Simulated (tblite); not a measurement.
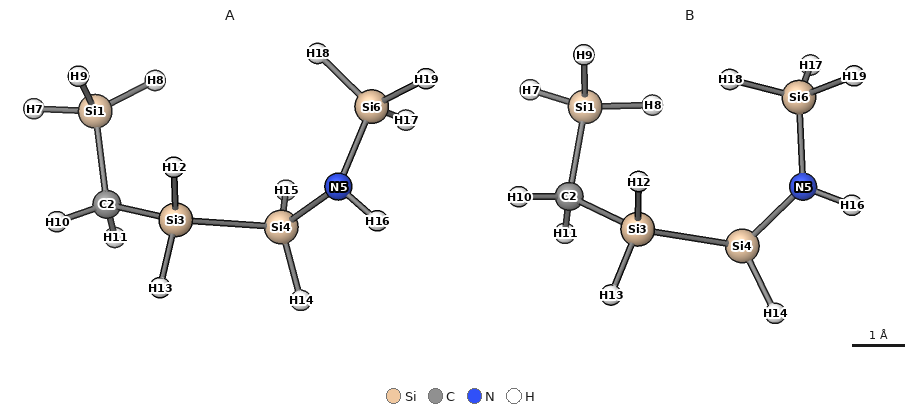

Two geometries of CH13NSi4, drawn at one scale. One is the start of a relaxation, the other its converged end. Style: ball-and-stick. Shown from a free direction.

Level of theory: GFN2-xTB geometry optimisation, gas phase in tblite. 

Which of the two is the end point?

Answer. Structure B is the relaxed one. Over 195 geometry steps the energy falls by 13.9 kcal/mol. H17 moves most after the best rigid fit: 1.51 Å. By element the largest moves are H 1.51 Å, Si 0.66 Å, N 0.64 Å, C 0.27 Å. Near-neighbour distances that change, for instance: Si3–Si4 2.225 → 2.303 Å, N5–Si6 1.789 → 1.730 Å, Si4–N5 1.799 → 1.740 Å, Si1–C2 1.855 → 1.898 Å. Bond angles that change, for instance: Si4–N5–Si6 111.1° → 129.6°, H14–Si4–H15 112.1° → 105.3°, H18–Si6–H19 107.1° → 112.7°. Among other motions, groups turn about Si3–Si4 by about 30°.

Run time: the GFN2-xTB geometry optimisation behind this (19 atoms in its input) took 3.1 s on one thread of Arm Neoverse N1, with a peak memory of 0.18 GiB. The host was shared with other jobs.
